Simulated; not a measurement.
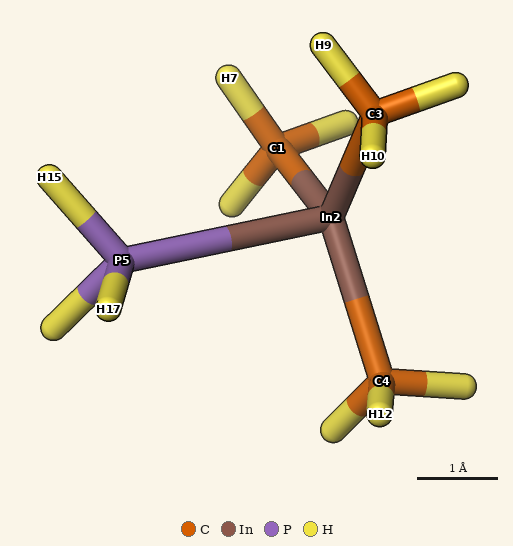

**Figure 1.** The starting structure (stick view, seen at a tilt; atoms are numbered from 1 in the order of the input). Sticks mark near contacts. Bond lengths as drawn: C–H 1.09 Å, C–In 2.18 Å, H–P 1.41 Å and In–P 2.87 Å.

## Geometry relaxation, with input and output: C$_{3}$H$_{12}$InP

- system: C$_{3}$H$_{12}$InP
- method: wB97X-V/def2-SVP, RKS, core potentials def2-SVP

The geometry comes from this level: PBE0-D4/def2-TZVP. Figures and captions count atoms from 1; the log counts them from 0 in places.

**Input**
```yaml
basis:
  gaussian: {orbitals: def2-SVP}
crystal:
  periodic: [false, false, false]
  atoms:
    - {symbol: C, position_ang: [-0.722980, 0.979220, -1.976810]}
    - {symbol: In, position_ang: [0.395960, -0.142790, -0.486840]}
    - {symbol: C, position_ang: [2.152280, 0.759910, 0.424970]}
    - {symbol: C, position_ang: [0.109250, -2.293920, -0.340760]}
    - {symbol: P, position_ang: [-1.371890, 0.494700, 1.687900]}
    - {symbol: H, position_ang: [-0.230000, 0.892870, -2.948530]}
    - {symbol: H, position_ang: [-0.772760, 2.039940, -1.722440]}
    - {symbol: H, position_ang: [-1.739490, 0.595320, -2.084480]}
    - {symbol: H, position_ang: [2.006550, 1.827900, 0.599290]}
    - {symbol: H, position_ang: [2.400410, 0.279410, 1.373570]}
    - {symbol: H, position_ang: [3.011630, 0.645590, -0.240710]}
    - {symbol: H, position_ang: [0.426030, -2.673000, 0.632990]}
    - {symbol: H, position_ang: [0.707730, -2.797100, -1.104540]}
    - {symbol: H, position_ang: [-0.935100, -2.568780, -0.502370]}
    - {symbol: H, position_ang: [-1.587780, 1.839440, 2.064710]}
    - {symbol: H, position_ang: [-2.733430, 0.119990, 1.636830]}
    - {symbol: H, position_ang: [-1.116410, 0.001310, 2.987220]}
hamiltonian: {xc: {name: wB97X-V}}
relax: {}
```

Launched with:
```bash
dft run job.yaml --threads 8 --pin off --max-ram 17400MiB --events-out events.jsonl --progress --plain --runs-dir runs
```

**The program's output**
```
The last accepted step is kept in runs//last_step.txt (removed where the run ends without a failure and the disk answers)
Functional definition: wB97X-V
  name "wB97X-V"
  parameter omega = 0.3/bohr
  parameter cx = 0.167
  parameter cx1 = 0.603
  parameter cx2 = 1.194
  parameter css0 = 0.556
  parameter css1 = -0.257
  parameter cos0 = 1.219
  parameter cos1 = -1.850
  parameter b = 6.0
  parameter c = 0.01
  exchange = spin_sum(e_x_unif_sr(omega)*poly(b97_u_x, 1 - cx, cx1, cx2)) + cx*exact_x_sr(omega) + exact_x_lr(omega)
  correlation = spin_sum(e_c_pw_same_spin*poly(b97_u_same, css0, css1))
      + integral(e_c_pw_opposite_spin*poly(b97_u_opposite, cos0, cos1)) + vv10(b, c)
1687 factors; integrals over basis functions are off by at most 3.6e-4 eV
553 factors; integrals over basis functions are off by at most 4.4e-7 eV
mean field evaluation 1: about -17753.6072 eV, gradient 5.2e1 eV
mean field evaluation 2: about -17757.1054 eV, gradient 3.7e1 eV
mean field evaluation 4: about -17760.5380 eV, gradient 4.9e-1 eV
mean field evaluation 8: about -17760.5590 eV, gradient 2.5e-2 eV
mean field -17760.55898779 eV, -652.6885042619 hartree, gradient 7.4e-5 eV, S^2 0.000000; 0 other end points of the search recorded, 0 dependent functions left out
the calculation of the forces begins
reference -17760.55898526 eV, -652.6885041692 hartree; 33, 33 occupied and 113, 113 virtual orbitals, 1687 factors
relax step   1: F+E_penalty+E_count = -17760.55898779 eV  Δ(F+E_penalty+E_count) = +0.000e0 eV  max|allowed force component| = 3.990e-1 eV/Å  Δτ_max = 0.0000 Å  (24 SCF iters, accepted)
these checks for a lower state are left out or cut short: starts, cluster_reference, orbital_swaps, neighbouring_geometries, increment
1687 factors; integrals over basis functions are off by at most 3.7e-4 eV
553 factors; integrals over basis functions are off by at most 4.5e-7 eV
mean field evaluation 16: about -17760.5496 eV, gradient 4.9e0 eV
mean field -17760.57865224 eV, -652.6892269172 hartree, gradient 4.7e-5 eV, S^2 0.000000; 0 other end points of the search recorded, 0 dependent functions left out
the calculation of the forces begins
reference -17760.57864971 eV, -652.6892268241 hartree; 33, 33 occupied and 113, 113 virtual orbitals, 1687 factors
relax step   2: F+E_penalty+E_count = -17760.57865224 eV  Δ(F+E_penalty+E_count) = -1.966e-2 eV  max|allowed force component| = 1.633e-1 eV/Å  Δτ_max = 0.0664 Å  (26 SCF iters, accepted)
these checks for a lower state are left out or cut short: starts, cluster_reference, orbital_swaps, neighbouring_geometries, increment
1687 factors; integrals over basis functions are off by at most 3.8e-4 eV
553 factors; integrals over basis functions are off by at most 4.5e-7 eV
mean field -17760.58223476 eV, -652.6893585724 hartree, gradient 4.9e-5 eV, S^2 0.000000; 0 other end points of the search recorded, 0 dependent functions left out
the calculation of the forces begins
reference -17760.58223223 eV, -652.6893584795 hartree; 33, 33 occupied and 113, 113 virtual orbitals, 1687 factors
relax step   3: F+E_penalty+E_count = -17760.58223476 eV  Δ(F+E_penalty+E_count) = -3.583e-3 eV  max|allowed force component| = 2.220e-2 eV/Å  Δτ_max = 0.0404 Å  (26 SCF iters, accepted)
these checks for a lower state are left out or cut short: starts, cluster_reference, orbital_swaps, neighbouring_geometries, increment
1687 factors; integrals over basis functions are off by at most 3.8e-4 eV
553 factors; integrals over basis functions are off by at most 4.5e-7 eV
mean field -17760.58232417 eV, -652.6893618580 hartree, gradient 2.2e-5 eV, S^2 0.000000; 0 other end points of the search recorded, 0 dependent functions left out
the calculation of the forces begins
reference -17760.58232164 eV, -652.6893617651 hartree; 33, 33 occupied and 113, 113 virtual orbitals, 1687 factors
relax step   4: F+E_penalty+E_count = -17760.58232417 eV  Δ(F+E_penalty+E_count) = -8.941e-5 eV  max|allowed force component| = 2.217e-2 eV/Å  Δτ_max = 0.0060 Å  (22 SCF iters, accepted)
these checks for a lower state are left out or cut short: starts, cluster_reference, orbital_swaps, neighbouring_geometries, increment
1687 factors; integrals over basis functions are off by at most 3.8e-4 eV
553 factors; integrals over basis functions are off by at most 4.5e-7 eV
mean field evaluation 32: about -17760.5632 eV, gradient 1.8e-1 eV
mean field -17760.58240958 eV, -652.6893649969 hartree, gradient 6.8e-5 eV, S^2 0.000000; 0 other end points of the search recorded, 0 dependent functions left out
the calculation of the forces begins
reference -17760.58240705 eV, -652.6893649040 hartree; 33, 33 occupied and 113, 113 virtual orbitals, 1687 factors
relax step   5: F+E_penalty+E_count = -17760.58240958 eV  Δ(F+E_penalty+E_count) = -8.541e-5 eV  max|allowed force component| = 1.230e-3 eV/Å  Δτ_max = 0.0023 Å  (21 SCF iters, accepted)
```

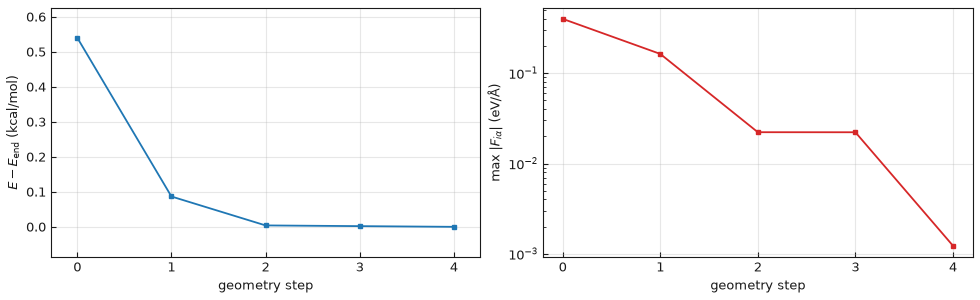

**Figure 2.** Progress of the relaxation, step by step (the first geometry is step 0 here and step 1 in the log).

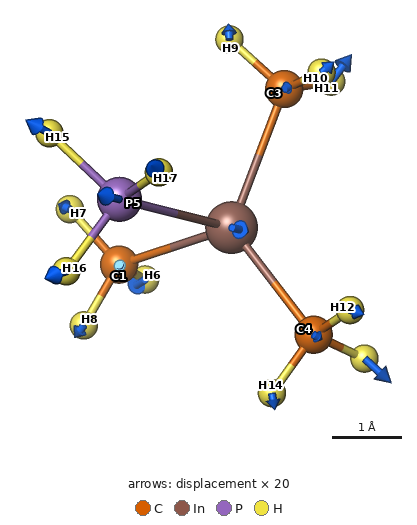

**Figure 3.** The starting structure with the displacements as blue arrows, magnified 20 times (ball-and-stick view, seen at a tilt). The two geometries are laid on each other by the best rigid fit. After 4 geometry steps the energy has fallen by 0.54 kcal/mol. Largest force component: 0.4 eV/Å at the start, 0.0012 eV/Å at the end. The atom that moves furthest after the best rigid fit is P5 (0.029 Å). Largest moves by element: P 0.029 Å, H 0.027 Å, In 0.023 Å, C 0.009 Å. Among the contacts that change: In2–P5 2.874 → 2.926 Å, C1–H6 1.093 → 1.104 Å, P5–H15 1.413 → 1.418 Å. (Atoms are counted from 1 in the order of the input.)

```
1687 factors; integrals over basis functions are off by at most 3.8e-4 eV
553 factors; integrals over basis functions are off by at most 4.5e-7 eV
mean field -17760.58240958 eV, -652.6893649969 hartree, gradient 6.8e-5 eV, S^2 0.000000; 1 other end points of the search recorded, 0 dependent functions left out
the calculation of the forces begins
reference -17760.58240705 eV, -652.6893649040 hartree; 33, 33 occupied and 113, 113 virtual orbitals, 1687 factors
Total energy: -17760.58240705 eV, -652.6893649040 hartree
Atom 0 at    -0.720404     0.979605    -1.984990 Å, force    -0.000908     0.000556     0.000252 eV/Å
Atom 1 at     0.409903    -0.147814    -0.503986 Å, force     0.000336    -0.000109    -0.000170 eV/Å
Atom 2 at     2.160127     0.759719     0.420754 Å, force    -0.000125     0.000449     0.000968 eV/Å
Atom 3 at     0.113505    -2.299389    -0.346172 Å, force    -0.000644    -0.000397     0.000754 eV/Å
Atom 4 at    -1.389810     0.501144     1.709644 Å, force     0.000266    -0.000113    -0.000360 eV/Å
Atom 5 at    -0.235185     0.902657    -2.973445 Å, force     0.000357    -0.000077    -0.000645 eV/Å
Atom 6 at    -0.774352     2.051080    -1.728921 Å, force    -0.000005    -0.000151    -0.000067 eV/Å
Atom 7 at    -1.748477     0.595190    -2.093777 Å, force     0.000155     0.000070    -0.000016 eV/Å
Atom 8 at     2.014543     1.838249     0.599969 Å, force     0.000041    -0.000203    -0.000041 eV/Å
Atom 9 at     2.411285     0.277826     1.380565 Å, force    -0.000046     0.000093    -0.000182 eV/Å
Atom 10 at     3.038061     0.652564    -0.239663 Å, force     0.000498    -0.000128    -0.000503 eV/Å
Atom 11 at     0.429968    -2.684427     0.637765 Å, force    -0.000057     0.000062    -0.000160 eV/Å
Atom 12 at     0.712324    -2.823114    -1.111369 Å, force     0.000432    -0.000269    -0.000515 eV/Å
Atom 13 at    -0.941122    -2.579394    -0.507112 Å, force     0.000200     0.000017     0.000012 eV/Å
Atom 14 at    -1.600170     1.853692     2.080786 Å, force    -0.000386    -0.001230     0.000418 eV/Å
Atom 15 at    -2.754879     0.121167     1.649718 Å, force     0.000834     0.000664     0.000848 eV/Å
Atom 16 at    -1.125315     0.001256     3.010233 Å, force    -0.000948     0.000766    -0.000594 eV/Å
Dipole moment:    -0.408810     0.147393     0.502924 e Å
```

**Trajectory as extended XYZ (Å, eV, eV/Å), 5 frames, from step=1 to step=5**
```
17
Properties=species:S:1:pos:R:3:forces:R:3 step=1 energy=-17760.55899
C    -0.7230    0.9792   -1.9768    0.2007  -0.2040   0.2826
In    0.3960   -0.1428   -0.4868    0.0547  -0.0197  -0.0676
C     2.1523    0.7599    0.4250   -0.3303  -0.1657  -0.1604
C     0.1092   -2.2939   -0.3408    0.0463   0.3990  -0.0200
P    -1.3719    0.4947    1.6879   -0.0220   0.0087   0.0283
H    -0.2300    0.8929   -2.9485    0.1438  -0.0128  -0.3336
H    -0.7728    2.0399   -1.7224   -0.0269   0.3689   0.0647
H    -1.7395    0.5953   -2.0845   -0.3527  -0.1176  -0.0571
H     2.0065    1.8279    0.5993   -0.0261   0.3700   0.0656
H     2.4004    0.2794    1.3736    0.1067  -0.1525   0.3264
H     3.0116    0.6456   -0.2407    0.3016  -0.0245  -0.2027
H     0.4260   -2.6730    0.6330    0.1065  -0.1542   0.3265
H     0.7077   -2.7971   -1.1045    0.1893  -0.1914  -0.2441
H    -0.9351   -2.5688   -0.5024   -0.3515  -0.1180  -0.0562
H    -1.5878    1.8394    2.0647    0.0104   0.1289  -0.0014
H    -2.7334    0.1200    1.6368   -0.1104  -0.0514  -0.0457
H    -1.1164    0.0013    2.9872    0.0597  -0.0639   0.0950
17
Properties=species:S:1:pos:R:3:forces:R:3 step=2 energy=-17760.57865
C    -0.7163    0.9792   -1.9943    0.0715  -0.0790   0.1242
In    0.4133   -0.1490   -0.5081   -0.0162   0.0058   0.0205
C     2.1686    0.7589    0.4150   -0.1415  -0.0626  -0.0530
C     0.1189   -2.3047   -0.3530    0.0090   0.1633   0.0027
P    -1.4130    0.5095    1.7379    0.1246  -0.0448  -0.1525
H    -0.2282    0.8990   -2.9778    0.0411  -0.0054  -0.0884
H    -0.7688    2.0478   -1.7384   -0.0069   0.0940   0.0175
H    -1.7411    0.5945   -2.1024   -0.0903  -0.0301  -0.0140
H     2.0224    1.8346    0.5927   -0.0070   0.0946   0.0172
H     2.4186    0.2770    1.3717    0.0265  -0.0389   0.0836
H     3.0409    0.6495   -0.2476    0.0789  -0.0084  -0.0570
H     0.4358   -2.6878    0.6282    0.0269  -0.0383   0.0838
H     0.7177   -2.8219   -1.1184    0.0521  -0.0484  -0.0668
H    -0.9331   -2.5826   -0.5140   -0.0901  -0.0300  -0.0139
H    -1.6182    1.8630    2.1029   -0.0250   0.0149   0.0314
H    -2.7754    0.1265    1.6710   -0.0307   0.0068   0.0292
H    -1.1422    0.0064    3.0345   -0.0229   0.0065   0.0356
17
Properties=species:S:1:pos:R:3:forces:R:3 step=3 energy=-17760.58224
C    -0.7219    0.9805   -1.9845    0.0222  -0.0161   0.0063
In    0.4102   -0.1479   -0.5044   -0.0158   0.0056   0.0186
C     2.1599    0.7606    0.4225   -0.0114  -0.0141  -0.0218
C     0.1123   -2.3001   -0.3449    0.0128   0.0218  -0.0126
P    -1.3880    0.5005    1.7075   -0.0044   0.0016   0.0054
H    -0.2332    0.9008   -2.9711   -0.0116   0.0090  -0.0047
H    -0.7749    2.0521   -1.7289   -0.0007  -0.0013  -0.0029
H    -1.7496    0.5955   -2.0941    0.0017   0.0018  -0.0018
H     2.0148    1.8393    0.6008    0.0024  -0.0018  -0.0002
H     2.4117    0.2780    1.3817    0.0018   0.0019  -0.0019
H     3.0351    0.6510   -0.2413    0.0077   0.0076   0.0113
H     0.4299   -2.6852    0.6386   -0.0006  -0.0019  -0.0027
H     0.7127   -2.8195   -1.1119   -0.0060  -0.0128   0.0062
H    -0.9421   -2.5803   -0.5066    0.0027  -0.0014  -0.0001
H    -1.5993    1.8523    2.0795    0.0013   0.0080  -0.0008
H    -2.7530    0.1211    1.6488   -0.0065  -0.0035  -0.0037
H    -1.1247    0.0014    3.0083    0.0045  -0.0043   0.0053
17
Properties=species:S:1:pos:R:3:forces:R:3 step=4 energy=-17760.58232
C    -0.7198    0.9795   -1.9857   -0.0031   0.0005   0.0052
In    0.4092   -0.1476   -0.5032    0.0186  -0.0066  -0.0222
C     2.1607    0.7595    0.4200   -0.0045   0.0011   0.0039
C     0.1141   -2.2996   -0.3468   -0.0038   0.0024   0.0040
P    -1.3898    0.5011    1.7096   -0.0054   0.0019   0.0066
H    -0.2361    0.9038   -2.9753    0.0005  -0.0028   0.0098
H    -0.7735    2.0506   -1.7279   -0.0038  -0.0007  -0.0046
H    -1.7478    0.5943   -2.0928    0.0000   0.0053  -0.0034
H     2.0132    1.8378    0.5993    0.0055  -0.0012   0.0030
H     2.4101    0.2770    1.3801    0.0036   0.0049  -0.0002
H     3.0401    0.6534   -0.2390   -0.0101  -0.0020   0.0011
H     0.4304   -2.6831    0.6379   -0.0028  -0.0045  -0.0026
H     0.7122   -2.8254   -1.1115   -0.0025   0.0091   0.0039
H    -0.9411   -2.5778   -0.5072    0.0027  -0.0056   0.0019
H    -1.6008    1.8534    2.0814    0.0021   0.0012  -0.0024
H    -2.7549    0.1215    1.6506    0.0003  -0.0014  -0.0030
H    -1.1261    0.0018    3.0105    0.0028  -0.0017  -0.0010
17
Properties=species:S:1:pos:R:3:forces:R:3 step=5 energy=-17760.58241
C    -0.7204    0.9796   -1.9850   -0.0009   0.0006   0.0003
In    0.4099   -0.1478   -0.5040    0.0003  -0.0001  -0.0002
C     2.1601    0.7597    0.4208   -0.0001   0.0004   0.0010
C     0.1135   -2.2994   -0.3462   -0.0006  -0.0004   0.0008
P    -1.3898    0.5011    1.7096    0.0003  -0.0001  -0.0004
H    -0.2352    0.9027   -2.9734    0.0004  -0.0001  -0.0006
H    -0.7744    2.0511   -1.7289    0.0000  -0.0002  -0.0001
H    -1.7485    0.5952   -2.0938    0.0002   0.0001   0.0000
H     2.0145    1.8382    0.6000    0.0000  -0.0002   0.0000
H     2.4113    0.2778    1.3806    0.0000   0.0001  -0.0002
H     3.0381    0.6526   -0.2397    0.0005  -0.0001  -0.0005
H     0.4300   -2.6844    0.6378   -0.0001   0.0001  -0.0002
H     0.7123   -2.8231   -1.1114    0.0004  -0.0003  -0.0005
H    -0.9411   -2.5794   -0.5071    0.0002   0.0000   0.0000
H    -1.6002    1.8537    2.0808   -0.0004  -0.0012   0.0004
H    -2.7549    0.1212    1.6497    0.0008   0.0007   0.0008
H    -1.1253    0.0013    3.0102   -0.0009   0.0008  -0.0006
```

**Summary**

```tsv
quantity	value
outcome	converged
total energy	−652.689365 hartree
basis functions	146
largest force	0.001 eV/Å
SCF solution under orbital rotations	stable
dipole moment	3.19 D
hardware	8 threads of AMD EPYC (Zen 5), 32 GiB of memory available, shared host
wall time	13 s (CPU time 89 s)
peak memory	0.7 GiB
```
